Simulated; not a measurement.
A series of calculations on C₄H₇NS

### Relaxation

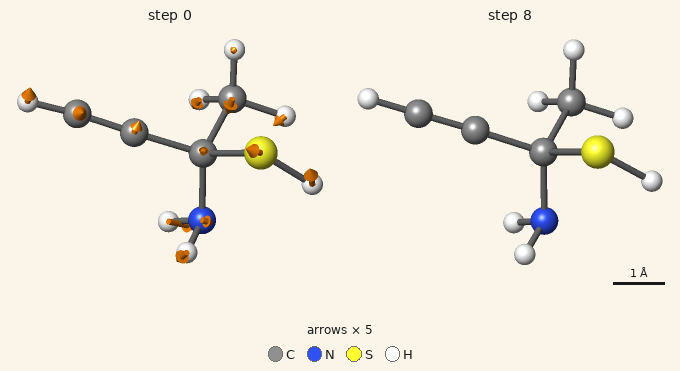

The structure of C4H7NS before (left) and after (right) a relaxation, at one scale. The orange arrows give the displacements, 5 times their true length.

A ball-and-stick model, seen at a tilt.

The run was meant to prepare an end point of a later path (inversion) calculation, from a guessed geometry; whether the relaxed structure still is that end point isn't judged here.

The calculation used RKS B3LYP/def2-SVP.

The input:
```yaml
crystal:
  periodic: [false, false, false]
  atoms:
    - { symbol: C, position_ang: [0.3789, -0.757, -2.3899] }
    - { symbol: C, position_ang: [0.1702, -0.2706, -1.2967] }
    - { symbol: C, position_ang: [-0.0578, 0.2757, 0.0453] }
    - { symbol: C, position_ang: [0.8068, -0.5536, 1.0861] }
    - { symbol: "N", position_ang: [-1.4428, 0.2581, 0.3605] }
    - { symbol: S, position_ang: [0.5424, 2.0127, 0.1482] }
    - { symbol: H, position_ang: [0.5012, -1.0963, -3.3805] }
    - { symbol: H, position_ang: [0.4388, -1.5933, 1.0648] }
    - { symbol: H, position_ang: [0.5875, -0.1785, 2.1543] }
    - { symbol: H, position_ang: [1.8137, -0.5736, 0.9125] }
    - { symbol: H, position_ang: [-1.92, 0.8584, -0.2868] }
    - { symbol: H, position_ang: [-1.7863, -0.6668, 0.2439] }
    - { symbol: H, position_ang: [-0.0121, 2.2501, 1.3531] }
basis:
  gaussian: { orbitals: def2-SVP }
hamiltonian:
  xc: b3lyp
relax:
  f_tol: 0.015
  max_steps: 40
output:
  orbitals: {}
```

Run as
```bash
dft run input.yaml --threads 2 --pin off --max-ram 3072MiB --backend cpu --events-out ev --progress --plain --runs-dir out
```

What changed between the two?

The atom that moves furthest after the best rigid fit is H12 (0.16 Å). Largest moves by element: H 0.16 Å, S 0.09 Å, C 0.09 Å, N 0.06 Å. Near-neighbour distances that change, for instance: C4–H10 1.022 → 1.098 Å, C4–H9 1.153 → 1.100 Å, C3–C4 1.587 → 1.536 Å, C3–N5 1.421 → 1.460 Å. Bond angles that change, for instance: C2–C1–H7 174.0° → 179.6°, C2–C3–S6 110.6° → 105.1°, C3–C4–H10 115.8° → 110.9°. The energy falls by 0.365 eV in 8 geometry steps. Largest force component: 4.6 eV/Å at the start, 0.014 eV/Å at the end. The run took 28 s on 2 threads of Intel(R) Xeon(R) Platinum 8488C (Sapphire Rapids) (shared host), peak memory 0.33 GiB.

### Relaxation

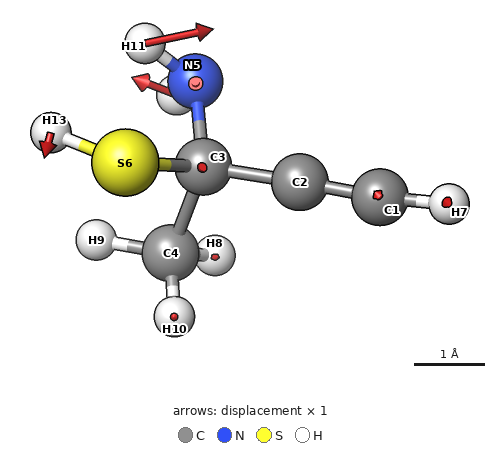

This is a relaxation of C$_{4}$H$_{7}$NS. The starting structure is drawn; red arrows show the displacements, at their true length. The two geometries are superimposed by the best rigid fit.

A ball-and-stick model, seen at a tilt.

The run was meant to prepare an end point of a later path (inversion) calculation, from a guessed geometry; whether the relaxed structure still is that end point isn't judged here.

Level of theory: RKS B3LYP/def2-SVP. Set-up: no spin polarisation; force threshold 0.015 eV/Å; at most 40 steps.

Q: Which element moves most?

A: Hydrogen: up to 1.03 Å, against 0.26 Å for nitrogen.

Q: Describe the change and its energy.

A: The largest move after the best rigid fit is that of an H atom, 1.03 Å. Largest moves by element: H 1.03 Å, N 0.26 Å, C 0.16 Å, S 0.03 Å. Near-neighbour distances that change, for instance: C–S 1.841 → 1.920 Å, C–H 1.022 → 1.097 Å, C–H 1.153 → 1.102 Å, C–C 1.587 → 1.536 Å. Among the angles between lasting bonds that change: C–C–S 110.6° → 103.3°, C–C–H 174.0° → 179.8°, N–C–S 108.5° → 114.2°. Among other motions, groups turn about C–N by about 65°. After 12 accepted moves (15 points after the start) the energy has fallen by 60.4 kJ/mol. Largest force component: 4.4 eV/Å at the start, 0.0022 eV/Å at the end. The line search rejected the trial steps at points 6, 9, 11 of the run, counted from 0.

### Path

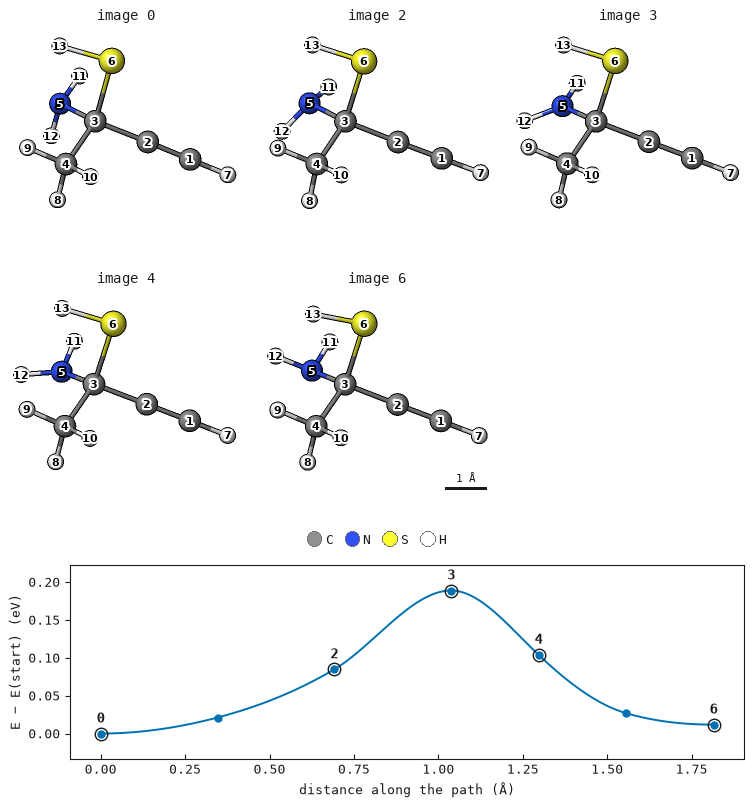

NEB run on C$_{4}$H$_{7}$NS. Images are numbered from 0 (start) to 6 (end). The picture is a ball-and-stick view, seen at a tilt.

These are results of RKS B3LYP/def2-SVP, not measurements. Settings: 5 movable images; climbing image; force threshold 0.03 eV/Å; iteration limit 60; starting path by image-dependent pair potential.

What happens along the path, and what is the barrier?

Answer. The motion is an umbrella inversion at N5. No bond forms or breaks between the ends. Bond angles that change up to the highest image, for instance: H11–N5–H12 107.2° → 119.0°, C3–N5–H11 109.8° → 120.3°. The energy climbs by 0.189 eV to image 3 and then falls by 0.177 eV, so the end point sits at +0.012 eV. The band converged in 8 iterations, with a climbing image at the top.
